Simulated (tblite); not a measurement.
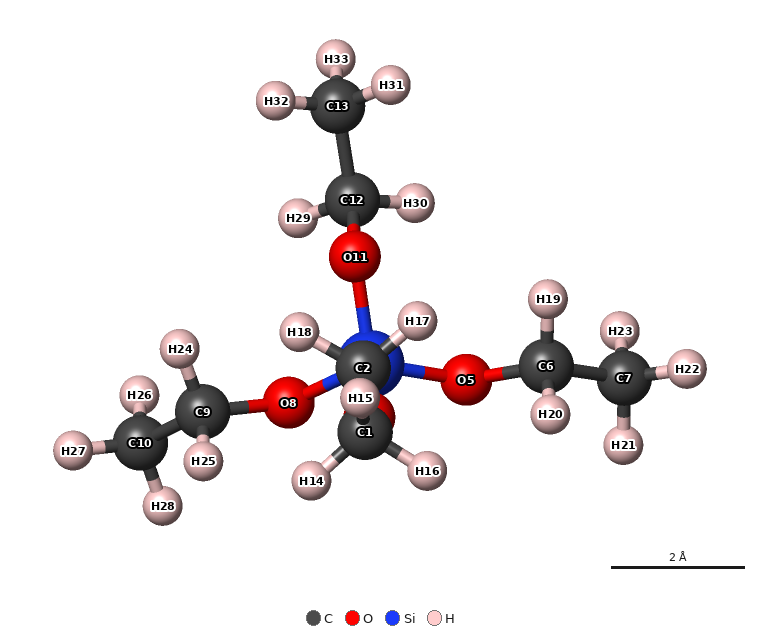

Figure 1. The input geometry (ball-and-stick view, seen at a tilt; atoms are numbered from 1 in the order of the input).

## Run report: C8H20O4Si, geometry relaxation (part 1 of 3)

The run: geometry relaxation of C8H20O4Si. Method and program: GFN2-xTB geometry optimisation, gas phase (tblite 0.8.0).

The run did not end well.

The input:
```
{"job": {"xc": "GFN2-xTB", "basis": "xTB", "kind": "relax"}, "charge": 0, "multiplicity": 1}
C     -1.145300    -3.615800    -0.449400
C     -0.351600    -2.328400    -0.582100
O     -0.956700    -1.342700     0.236300
Si    -0.313300     0.193900     0.272300
O     -1.396900     1.274800    -0.336300
C     -2.023100     0.983900    -1.589800
C     -2.885500     2.172200    -1.976700
O      0.043800     0.596700     1.855200
C      0.747900    -0.346700     2.656100
C      1.007800     0.297700     4.008700
O      1.082700     0.233700    -0.618600
C      1.790500     1.464200    -0.686900
C      3.015200     1.257500    -1.549200
H     -1.192600    -3.942800     0.592400
H     -0.717200    -4.402600    -1.050800
H     -2.189200    -3.449300    -0.762500
H     -0.326400    -2.017600    -1.620900
H      0.677600    -2.526000    -0.230700
H     -1.266900     0.823800    -2.363700
H     -2.642700     0.092100    -1.494300
H     -3.646000     2.365800    -1.200100
H     -3.390500     1.991800    -2.925600
H     -2.275500     3.086000    -2.045400
H      1.692500    -0.621100     2.188500
H      0.145900    -1.246600     2.805200
H      1.592200     1.212400     3.890600
H      1.555400    -0.383200     4.662100
H      0.072400     0.586500     4.493000
H      2.116100     1.789000     0.308900
H      1.169700     2.249900    -1.127800
H      2.735100     0.927800    -2.562200
H      3.658000     0.475600    -1.137500
H      3.599600     2.179300    -1.646800
```

The first line tells a small driver script what to run in tblite; the rest is the geometry in Å.

Run on 1 CPU thread, shared host.

Launched with:
```bash
OMP_NUM_THREADS=1 python <driver script> task.json out
```

Output:
```
step      E/eV     max force
  0   -1237.90784    1.502
  1   -1238.02820    0.874
  2   -1238.06786    0.429
  3   -1238.08006    0.245
  4   -1238.09084    0.223
  5   -1238.09620    0.205
  6   -1238.10601    0.223
  7   -1238.11499    0.179
  8   -1238.12500    0.210
  9   -1238.13471    0.248
 10   -1238.14455    0.247
 11   -1238.15228    0.190
 12   -1238.15715    0.134
 13   -1238.15993    0.086
 14   -1238.16198    0.085
 15   -1238.16361    0.076
 16   -1238.16489    0.071
 17   -1238.16620    0.066
 18   -1238.16784    0.070
 19   -1238.16972    0.078
 20   -1238.17155    0.081
 21   -1238.17332    0.108
 22   -1238.17552    0.127
 23   -1238.17868    0.135
 24   -1238.18232    0.131
 25   -1238.18519    0.094
 26   -1238.18713    0.076
 27   -1238.18875    0.083
 28   -1238.19048    0.095
 29   -1238.19206    0.094
 30   -1238.19304    0.057
 31   -1238.19361    0.051
 32   -1238.19419    0.067
 33   -1238.19503    0.067
 34   -1238.19606    0.067
 35   -1238.19722    0.063
 36   -1238.19862    0.080
 37   -1238.20064    0.108
 38   -1238.20359    0.119
 39   -1238.20713    0.122
 40   -1238.21042    0.103
 41   -1238.21325    0.101
 42   -1238.21616    0.127
 43   -1238.21951    0.120
 44   -1238.22242    0.080
 45   -1238.22422    0.077
 46   -1238.22549    0.070
 47   -1238.22684    0.072
 48   -1238.22830    0.075
 49   -1238.22943    0.060
 50   -1238.22994    0.049
 51   -1238.23021    0.029
 52   -1238.23021    0.029
 53   -1238.23037    0.026
 54   -1238.23073    0.026
 55   -1238.23086    0.026
 56   -1238.23124    0.031
 57   -1238.23148    0.034
 58   -1238.23177    0.031
 59   -1238.23208    0.038
 60   -1238.23245    0.044
 61   -1238.23278    0.037
 62   -1238.23307    0.038
 63   -1238.23339    0.038
 64   -1238.23379    0.048
 65   -1238.23422    0.047
 66   -1238.23459    0.033
 67   -1238.23489    0.034
 68   -1238.23518    0.033
 69   -1238.23553    0.037
 70   -1238.23591    0.041
 71   -1238.23629    0.043
 72   -1238.23663    0.038
 73   -1238.23694    0.033
 74   -1238.23725    0.036
 75   -1238.23757    0.044
 76   -1238.23791    0.043
 77   -1238.23823    0.034
 78   -1238.23852    0.036
 79   -1238.23877    0.040
 80   -1238.23901    0.036
 81   -1238.23922    0.032
 82   -1238.23938    0.022
 83   -1238.23951    0.025
 84   -1238.23965    0.027
 85   -1238.23980    0.034
 86   -1238.23992    0.031
 87   -1238.24003    0.020
 88   -1238.24013    0.021
 89   -1238.24024    0.031
 90   -1238.24040    0.034
 91   -1238.24060    0.033
 92   -1238.24084    0.030
 93   -1238.24113    0.036
 94   -1238.24147    0.042
 95   -1238.24181    0.040
 96   -1238.24213    0.036
 97   -1238.24242    0.038
 98   -1238.24276    0.043
 99   -1238.24320    0.049
100   -1238.24373    0.057
101   -1238.24432    0.053
102   -1238.24494    0.054
103   -1238.24560    0.055
104   -1238.24623    0.047
105   -1238.24671    0.041
106   -1238.24694    0.047
107   -1238.24721    0.040
108   -1238.24744    0.027
109   -1238.24785    0.023
110   -1238.24802    0.027
111   -1238.24824    0.026
112   -1238.24840    0.025
113   -1238.24865    0.027
114   -1238.24891    0.026
115   -1238.24913    0.028
116   -1238.24930    0.022
117   -1238.24945    0.025
118   -1238.24962    0.028
119   -1238.24983    0.031
120   -1238.25001    0.023
121   -1238.25015    0.017
122   -1238.25027    0.020
123   -1238.25036    0.015
124   -1238.25044    0.015
125   -1238.25051    0.015
126   -1238.25058    0.014
127   -1238.25064    0.014
128   -1238.25072    0.016
129   -1238.25082    0.019
130   -1238.25094    0.020
131   -1238.25107    0.023
132   -1238.25119    0.023
133   -1238.25130    0.020
134   -1238.25140    0.018
135   -1238.25149    0.017
136   -1238.25155    0.018
137   -1238.25161    0.018
138   -1238.25168    0.017
139   -1238.25177    0.020
140   -1238.25187    0.026
141   -1238.25200    0.022
142   -1238.25219    0.024
143   -1238.25246    0.033
144   -1238.25285    0.041
145   -1238.25322    0.050
146   -1238.25365    0.051
147   -1238.25391    0.063
148   -1238.25445    0.042
149   -1238.25484    0.037
150   -1238.25525    0.033
151   -1238.25545    0.027
152   -1238.25574    0.028
153   -1238.25591    0.023
154   -1238.25606    0.016
155   -1238.25617    0.017
156   -1238.25625    0.016
157   -1238.25632    0.013
158   -1238.25638    0.013
159   -1238.25642    0.012
160   -1238.25646    0.014
161   -1238.25650    0.018
162   -1238.25655    0.019
163   -1238.25660    0.015
164   -1238.25664    0.011
165   -1238.25667    0.010
166   -1238.25671    0.010
167   -1238.25674    0.013
168   -1238.25679    0.013
169   -1238.25683    0.012
170   -1238.25689    0.014
171   -1238.25696    0.017
172   -1238.25704    0.019
173   -1238.25713    0.022
174   -1238.25721    0.019
175   -1238.25731    0.020
176   -1238.25741    0.020
177   -1238.25751    0.030
178   -1238.25761    0.032
179   -1238.25773    0.024
180   -1238.25783    0.021
181   -1238.25793    0.023
182   -1238.25801    0.018
183   -1238.25807    0.013
184   -1238.25812    0.012
185   -1238.25817    0.016
186   -1238.25824    0.019
187   -1238.25834    0.022
188   -1238.25844    0.023
189   -1238.25854    0.018
190   -1238.25862    0.016
191   -1238.25870    0.017
192   -1238.25878    0.018
193   -1238.25883    0.013
194   -1238.25887    0.010
195   -1238.25890    0.010
196   -1238.25895    0.013
197   -1238.25900    0.016
198   -1238.25905    0.016
199   -1238.25910    0.015
200   -1238.25917    0.016
201   -1238.25925    0.021
202   -1238.25933    0.020
203   -1238.25940    0.014
204   -1238.25945    0.014
205   -1238.25950    0.015
206   -1238.25955    0.015
207   -1238.25958    0.013
208   -1238.25961    0.009
209   -1238.25964    0.011
210   -1238.25968    0.011
211   -1238.25970    0.010
212   -1238.25972    0.008
213   -1238.25974    0.009
214   -1238.25976    0.009
215   -1238.25979    0.010
216   -1238.25981    0.009
217   -1238.25983    0.008
218   -1238.25984    0.008
219   -1238.25986    0.008
220   -1238.25988    0.009
221   -1238.25990    0.009
222   -1238.25992    0.010
223   -1238.25995    0.010
224   -1238.25999    0.013
225   -1238.26004    0.014
226   -1238.26008    0.014
227   -1238.26013    0.013
228   -1238.26018    0.016
229   -1238.26025    0.017
230   -1238.26035    0.018
231   -1238.26045    0.017
232   -1238.26055    0.021
233   -1238.26064    0.027
234   -1238.26073    0.017
235   -1238.26083    0.015
236   -1238.26092    0.016
237   -1238.26098    0.020
238   -1238.26107    0.024
239   -1238.26117    0.025
240   -1238.26131    0.022
241   -1238.26146    0.020
242   -1238.26160    0.026
243   -1238.26174    0.030
244   -1238.26189    0.024
245   -1238.26199    0.032
246   -1238.26206    0.038
247   -1238.26223    0.019
248   -1238.26232    0.013
249   -1238.26250    0.021
250   -1238.26263    0.026
251   -1238.26285    0.030
252   -1238.26307    0.028
253   -1238.26341    0.034
254   -1238.26373    0.039
255   -1238.26410    0.056
256   -1238.26418    0.062
257   -1238.26480    0.051
258   -1238.26516    0.045
259   -1238.26616    0.060
260   -1238.26652    0.058
261   -1238.26713    0.045
262   -1238.26801    0.056
263   -1238.26841    0.062
264   -1238.26915    0.051
265   -1238.26988    0.055
266   -1238.27049    0.039
267   -1238.27106    0.042
268   -1238.27195    0.048
269   -1238.27240    0.048
270   -1238.27294    0.045
271   -1238.27341    0.035
272   -1238.27372    0.049
273   -1238.27401    0.033
274   -1238.27426    0.030
275   -1238.27462    0.025
276   -1238.27487    0.023
277   -1238.27515    0.030
278   -1238.27542    0.031
279   -1238.27572    0.034
280   -1238.27608    0.038
281   -1238.27647    0.037
282   -1238.27697    0.037
283   -1238.27746    0.042
284   -1238.27778    0.028
285   -1238.27799    0.025
286   -1238.27814    0.023
287   -1238.27827    0.018
288   -1238.27838    0.021
289   -1238.27848    0.021
290   -1238.27861    0.023
291   -1238.27876    0.028
292   -1238.27892    0.027
293   -1238.27904    0.026
294   -1238.27915    0.027
295   -1238.27929    0.025
296   -1238.27947    0.029
297   -1238.27969    0.027
298   -1238.27990    0.023
299   -1238.28009    0.023
300   -1238.28032    0.034
301   -1238.28062    0.041
302   -1238.28102    0.044
303   -1238.28151    0.037
304   -1238.28204    0.043
305   -1238.28271    0.053
306   -1238.28366    0.065
307   -1238.28457    0.076
308   -1238.28556    0.066
309   -1238.28638    0.046
310   -1238.28719    0.048
311   -1238.28769    0.044
312   -1238.28846    0.043
313   -1238.28897    0.040
314   -1238.28931    0.069
315   -1238.28990    0.054
316   -1238.29054    0.049
317   -1238.29198    0.072
318   -1238.29261    0.047
319   -1238.29374    0.065
320   -1238.29506    0.056
321   -1238.29512    0.144
322   -1238.29697    0.066
323   -1238.29777    0.058
324   -1238.29947    0.080
325   -1238.30030    0.080
326   -1238.30281    0.077
327   -1238.30664    0.122
328   -1238.30914    0.114
329   -1238.31161    0.117
330   -1238.31385    0.113
331   -1238.31632    0.109
332   -1238.31900    0.080
333   -1238.31996    0.178
334   -1238.32184    0.073
335   -1238.32324    0.070
336   -1238.32489    0.061
337   -1238.32612    0.071
338   -1238.32753    0.065
339   -1238.32879    0.070
340   -1238.32995    0.096
341   -1238.33139    0.090
342   -1238.33301    0.068
343   -1238.33512    0.083
344   -1238.33656    0.082
345   -1238.33851    0.080
346   -1238.33911    0.095
347   -1238.34014    0.062
348   -1238.34068    0.052
349   -1238.34190    0.042
350   -1238.34300    0.052
351   -1238.34415    0.058
352   -1238.34517    0.056
353   -1238.34632    0.066
354   -1238.34775    0.089
355   -1238.34925    0.082
356   -1238.35096    0.068
357   -1238.35208    0.056
358   -1238.35371    0.058
359   -1238.35520    0.066
360   -1238.35665    0.066
361   -1238.35807    0.074
362   -1238.35969    0.066
363   -1238.36143    0.080
364   -1238.36281    0.120
365   -1238.36423    0.105
366   -1238.36546    0.061
367   -1238.36690    0.055
368   -1238.36803    0.067
369   -1238.36986    0.082
370   -1238.37132    0.083
371   -1238.37321    0.089
372   -1238.37530    0.082
373   -1238.37751    0.082
374   -1238.37920    0.095
375   -1238.38014    0.097
376   -1238.38169    0.073
377   -1238.38325    0.067
378   -1238.38534    0.076
379   -1238.38665    0.066
380   -1238.38818    0.078
381   -1238.38992    0.080
382   -1238.39171    0.086
383   -1238.39344    0.078
384   -1238.39512    0.073
385   -1238.39649    0.070
386   -1238.39763    0.090
387   -1238.39850    0.067
388   -1238.39975    0.089
389   -1238.40099    0.070
390   -1238.40277    0.061
391   -1238.40358    0.058
392   -1238.40497    0.068
393   -1238.40596    0.066
394   -1238.40706    0.058
395   -1238.40831    0.063
396   -1238.40986    0.067
397   -1238.41160    0.072
398   -1238.41349    0.090
399   -1238.41536    0.087
400   -1238.41714    0.070
401   -1238.41882    0.067
402   -1238.42049    0.077
403   -1238.42217    0.072
404   -1238.42363    0.061
405   -1238.42478    0.062
406   -1238.42581    0.051
407   -1238.42675    0.060
408   -1238.42739    0.047
409   -1238.42801    0.040
410   -1238.42847    0.042
411   -1238.42891    0.057
412   -1238.42948    0.057
413   -1238.43011    0.044
414   -1238.43077    0.039
415   -1238.43140    0.043
416   -1238.43209    0.043
417   -1238.43282    0.057
418   -1238.43352    0.060
419   -1238.43423    0.052
420   -1238.43503    0.046
421   -1238.43586    0.058
422   -1238.43683    0.048
423   -1238.43785    0.056
424   -1238.43878    0.066
425   -1238.43985    0.059
426   -1238.44123    0.083
427   -1238.44188    0.122
428   -1238.44432    0.087
429   -1238.44603    0.072
430   -1238.44909    0.097
431   -1238.45065    0.096
432   -1238.45338    0.089
433   -1238.45526    0.076
434   -1238.45703    0.074
435   -1238.45806    0.085
436   -1238.45963    0.099
437   -1238.46107    0.075
438   -1238.46347    0.082
439   -1238.46472    0.074
440   -1238.46661    0.080
441   -1238.46779    0.078
442   -1238.46908    0.076
443   -1238.47044    0.066
444   -1238.47199    0.090
445   -1238.47348    0.076
446   -1238.47517    0.095
447   -1238.47665    0.083
448   -1238.47807    0.091
449   -1238.47947    0.084
450   -1238.48144    0.075
451   -1238.48324    0.085
452   -1238.48500    0.073
453   -1238.48639    0.081
454   -1238.48771    0.078
455   -1238.48910    0.084
456   -1238.49081    0.078
457   -1238.49208    0.059
458   -1238.49295    0.050
459   -1238.49376    0.049
460   -1238.49440    0.047
461   -1238.49490    0.041
462   -1238.49531    0.040
463   -1238.49577    0.042
464   -1238.49630    0.045
465   -1238.49680    0.041
466   -1238.49721    0.042
467   -1238.49760    0.051
468   -1238.49807    0.054
```

Time and hardware: the GFN2-xTB geometry optimisation behind this (33 atoms in its input) lasted 8.4 s of wall time on one thread of Intel Xeon 6975P-C. The machine was shared, so the time is rough.
